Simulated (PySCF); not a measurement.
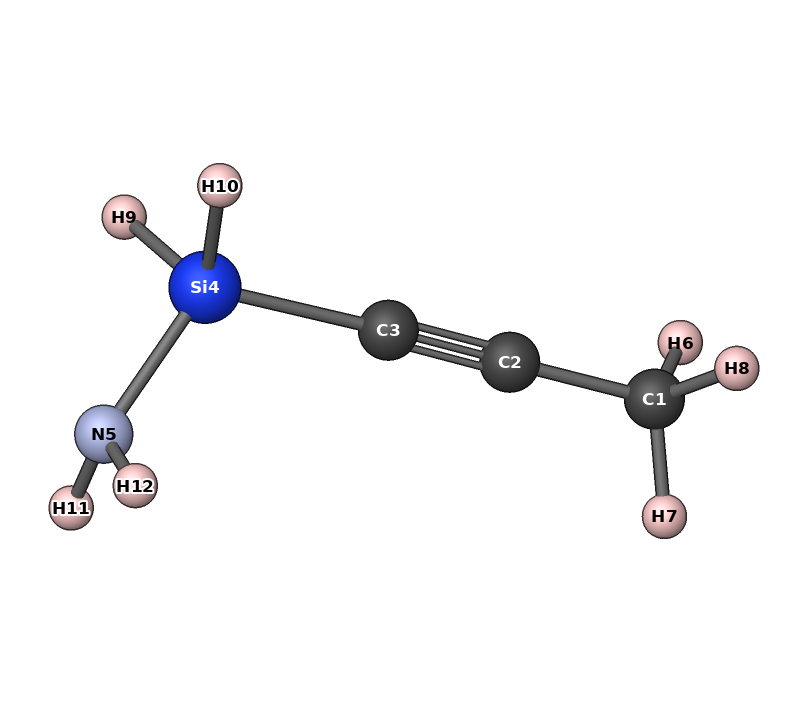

The questions are on isotropic NMR shieldings of the H atoms. Computed geometry: PBE0-D3(BJ)/def2-SVP optimisation. No frequency run is at hand to confirm it as a minimum. Method: GIAO ωB97X-D/pcSseg-2 NMR shielding, non-relativistic, gas phase (PySCF 2.14.0).

Give the isotropic NMR shieldings of the H atoms atom by atom.

```
atom  σ (ppm)
  H6    29.51
  H7    29.51
  H8    29.51
  H9    26.75
 H10    26.75
 H11    31.04
 H12    31.03
```

Time and hardware: the wB97X-D/pcSseg-2 NMR shielding run behind this (12 atoms in its input) took 35 s of wall time on one thread (processor not recorded).
